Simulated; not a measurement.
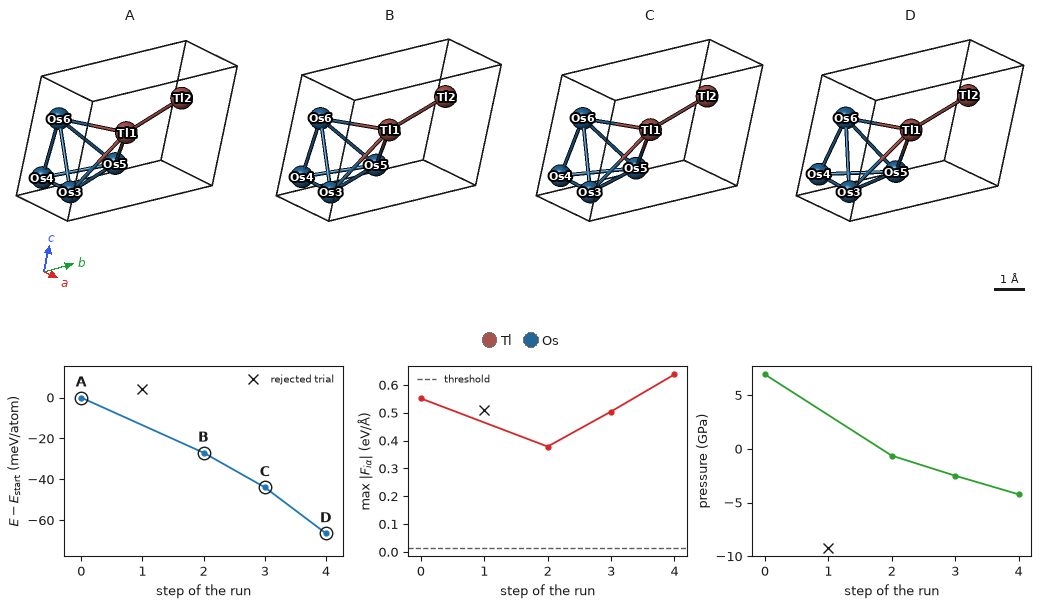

Frames of a relaxation of solid TlOs2 (built on the cubic Laves (C15)_227 type) (coarse preliminary run), marked on the history of the run. The picture is a ball-and-stick view of the cell of the calculation, reduced to other axes, seen slightly off an axis. Lengths and directions refer to the drawn axes.

The calculation used an electronic-structure code, DFT PBE, scalar-relativistic, plane waves, PAW.

Input
```yaml
crystal:
  lattice:
    - [0.0306286634, 3.6816842545, 3.6911421958]
    - [3.741217072, -0.062147332, 3.7839181912]
    - [3.7235492871, 3.7567924649, -0.044479547]
  atoms:
    - { symbol: Tl, position: [0.5101485623, 0.487577284, 0.4973012698] }
    - { symbol: Tl, position: [0.7565764017, 0.7508517315, 0.7494932982] }
    - { symbol: Os, position: [0.108579077, 0.1286367487, 0.1264016032] }
    - { symbol: Os, position: [0.6270928278, 0.1426931385, 0.1134195275] }
    - { symbol: Os, position: [0.1377945797, 0.1129292754, 0.61915356] }
    - { symbol: Os, position: [0.1098085514, 0.627311822, 0.1442307413] }
basis:
  ecutwfc: 420
kpoints:
  mp_grid: { grid: [6, 6, 6] }
hamiltonian:
  xc: pbe
scf:
  occupations: { method: gaussian, width: 0.1 }
output:
  forces: true
  stress: true
  eigenvalues: true
relax:
  adjacent_minimum: "off"
  f_tol: 0.015
  max_steps: 120
  cell: { stress_tol: 0.15 }
```

Command:
```bash
dft run input.yaml --threads 1 --pin off --max-ram 2560MiB --backend cpu --events-out ev --progress --plain --runs-dir out
```

Q: Describe the path.

A: The run was cut off at its time limit before the relaxation converged, so the last structure is only a point on the way. Os5 moves most relative to the cell: 0.28 Å along [2 −1 −3]. By element the largest moves are Os 0.28 Å, Tl 0.10 Å. The drawn cell changes as follows: a 5.213 → 5.322 Å (+2.1 %), b 5.253 → 5.374 Å (+2.3 %), c 5.272 → 5.348 Å (+1.4 %), β 61.0° → 60.5°, γ 60.7° → 59.7°; the volume changes by +4.8 %. Among the contacts that change: Tl2–Os5 3.177 → 3.573 Å, Tl1–Os5 3.101 → 2.763 Å, Tl1–Os5 (another image) 3.088 → 3.317 Å, Tl1–Os5 (another image) 3.075 → 3.303 Å. The space group stays P1 (No. 1). Over 3 accepted moves (4 points after the start) the energy falls by 66.4 meV per atom. Largest force component: 0.55 eV/Å at the start, 0.64 eV/Å at the end. Pressure: 6.93 GPa at the start and −4.23 GPa at the end. The line search rejected the trial step at point 1 of the run. From step 0 to 2: Tl and Os atoms move most (0.07 Å), volume +3.6 %, energy −27.0 meV per atom. From step 2 to 3: Os5 moves most (0.10 Å), volume +0.7 %, energy −16.9 meV per atom. From step 3 to 4: Os5 moves most (0.12 Å), volume +0.4 %, energy −22.5 meV per atom.

The PBE cell relaxation behind this (6 atoms in its input) was stopped at its time limit after 9.3 min of wall time on one thread of Arm Neoverse N1, with a peak memory of 0.71 GiB. The host was shared, and the program was a development build.
